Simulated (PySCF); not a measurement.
**C5H16N2Si2: density, localisation and related maps**

| atom | x (Å) | y (Å) | z (Å) |
| --- | --- | --- | --- |
| N | 3.8149 | 0.7635 | 0.8401 |
| Si | 3.5622 | -0.5876 | -0.2254 |
| C | 1.7534 | -1.0646 | -0.1126 |
| Si | 0.6249 | 0.4373 | -0.0371 |
| N | -0.9731 | -0.0088 | -0.5642 |
| C | -1.7386 | -1.0766 | 0.0479 |
| C | -2.9072 | -0.3767 | 0.7684 |
| C | -3.0534 | 0.9734 | 0.0346 |
| C | -1.9587 | 0.9369 | -1.0484 |
| H | 4.6444 | 1.3363 | 0.7290 |
| H | 3.5881 | 0.6653 | 1.8243 |
| H | 3.9074 | -0.1046 | -1.5977 |
| H | 4.4174 | -1.7947 | 0.0479 |
| H | 1.5942 | -1.6910 | 0.7820 |
| H | 1.4814 | -1.6783 | -0.9881 |
| H | 0.6687 | 0.9687 | 1.3713 |
| H | 1.0654 | 1.5244 | -0.9606 |
| H | -1.1197 | -1.6899 | 0.7216 |
| H | -2.1318 | -1.7583 | -0.7325 |
| H | -2.6608 | -0.2155 | 1.8285 |
| H | -3.8267 | -0.9804 | 0.7389 |
| H | -2.8798 | 1.8106 | 0.7271 |
| H | -4.0544 | 1.1153 | -0.3997 |
| H | -2.3900 | 0.5761 | -2.0037 |
| H | -1.5114 | 1.9217 | -1.2509 |

Geometry: PBE0-D3(BJ)/def2-SVP.

Method: PBE0/pcSseg-1, SCF density, gas phase, non-relativistic (PySCF 2.14.0).

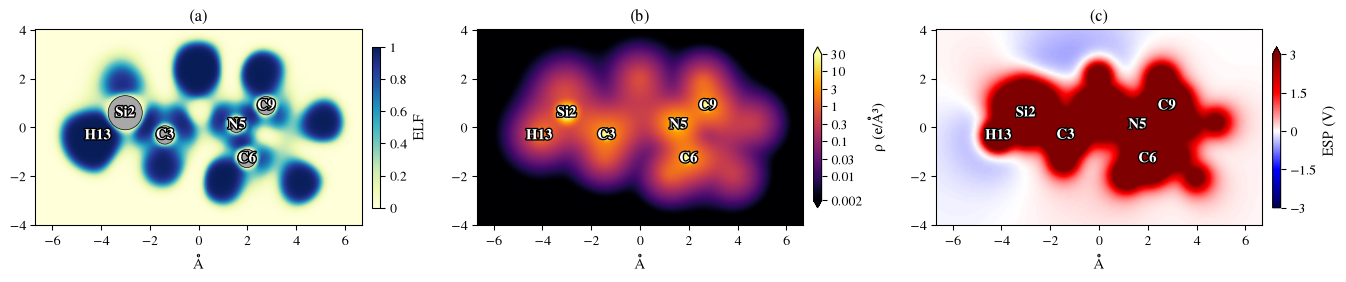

Figure 1. (a) electron localisation function; (b) electron density; (c) molecular electrostatic potential on the plane of atoms C6, N5 and C9. Grey discs cover the atomic cores in the ELF map.

> What does the map show?

Atoms in the plane: Si, C, N and H.
C–N (1.45 Å): the density is about 1.9 e/Å³ at the midpoint; the ELF peaks at about 0.90 between the atoms: a covalent bond.
C–Si (1.87 Å): ρ is about 0.94 e/Å³ halfway; the ELF peaks at about 0.95 between the atoms, as expected for localised, covalent bonding.
Si–H (1.50 Å): the density is about 0.77 e/Å³ at the midpoint; the ELF climbs to about 1 towards the hydrogen, as it does in any bond to H.
In this plane, outside the dense part of the molecule, the potential is most negative (−0.5 V) near H17, which lies off the plane.

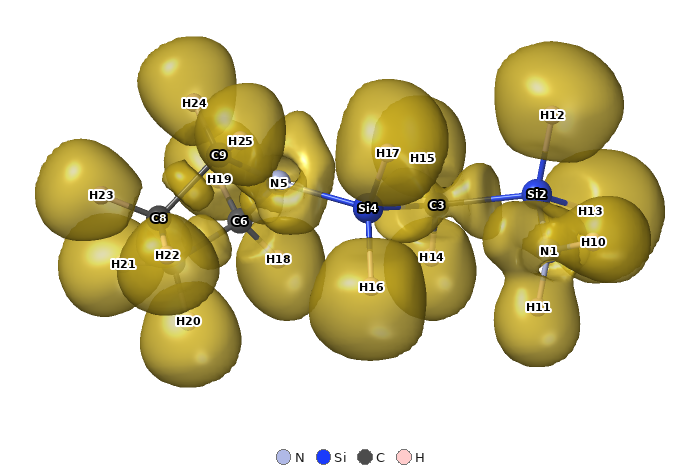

Figure 2. Isosurface of the electron localisation function at 0.75 (yellow), seen from one side. Only the valence region is drawn (cores and ρ < 0.01 e/Å³ removed).

> What do the ELF domains correspond to?

The surface consists of three regions between bonded C–C atoms (shared pairs), 14 regions around hydrogen nuclei, one region on C in which the atom's valence shell and bonds are merged, one region on N in which the atom's valence shell and bonds are merged and one joined region spread over several atoms (H, N), in which their bonds and any lone pairs are merged.


 C–C (1.54 Å): the ELF peaks at about 0.95 between the atoms: a covalent bond.

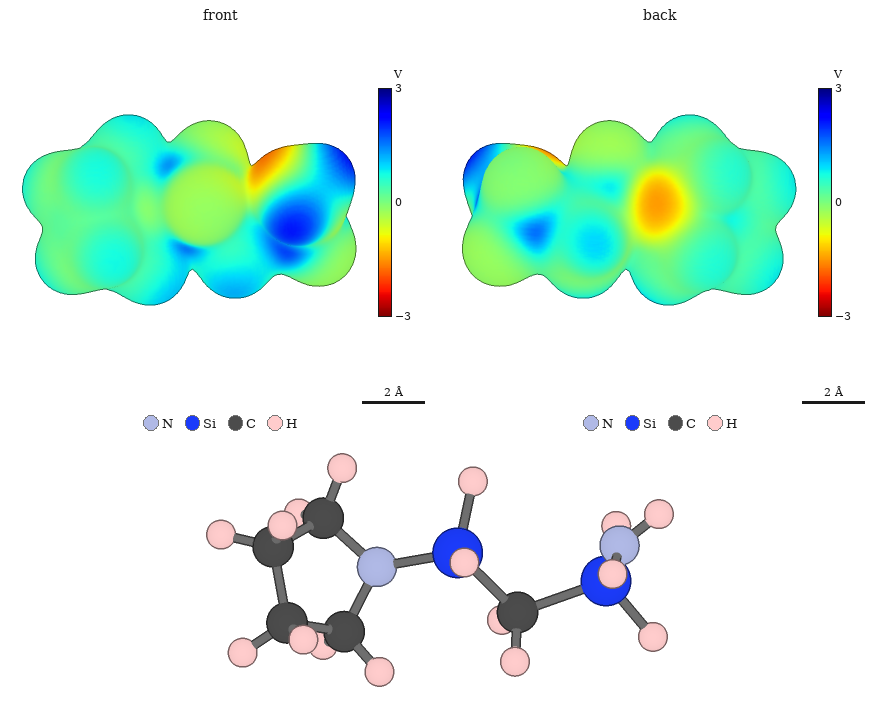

Figure 3. The electrostatic potential painted on the density surface at 0.004 e/bohr³, seen from the front and from behind; the colour scale runs from red (negative) to blue (positive). The bare structure is drawn below in the same view.

> Describe the electrostatic potential map.

The most negative region (about −1.5 V) lies over N1, the most positive (about +2.1 V) over H10 and H11. N1 is a likely acceptor of a hydrogen bond.

Run time: the PBE0/pcSseg-1 NMR shielding run behind this (25 atoms in its input) needed 68 s (wall time) on one thread of Arm Neoverse V2, with a peak memory of 1.3 GiB. The host was shared with other jobs.
